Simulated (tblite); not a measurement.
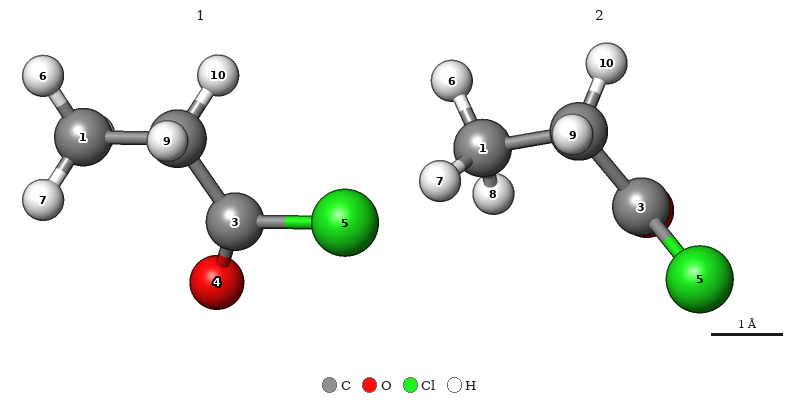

Two geometries of C3H5ClO, drawn at one scale. One is the start of a relaxation, the other its converged end. A ball-and-stick model, seen from a free direction.

Method: tblite, GFN2-xTB geometry optimisation, gas phase. 

Which one is relaxed?

Answer. Structure 1 is the relaxed one. The energy falls by 11.9 kcal/mol in 84 geometry steps. The largest move after the best rigid fit is that of the O atom, 1.25 Å. By element the largest moves are O 1.25 Å, Cl 1.04 Å, H 0.90 Å, C 0.26 Å. Near-neighbour distances that change, for instance: C–O 1.238 → 1.182 Å, C–Cl 1.729 → 1.781 Å, C–H 1.118 → 1.093 Å, C–H 1.101 → 1.087 Å. Bond angles that change, for instance: C–C–O 115.0° → 129.2°, C–C–Cl 119.4° → 111.2°, O–C–Cl 125.7° → 119.6°. Groups turn about C–C by about 55°, C–C by about 40°. The run took 0.34 s on 1 thread of Arm Neoverse V1 (shared host).
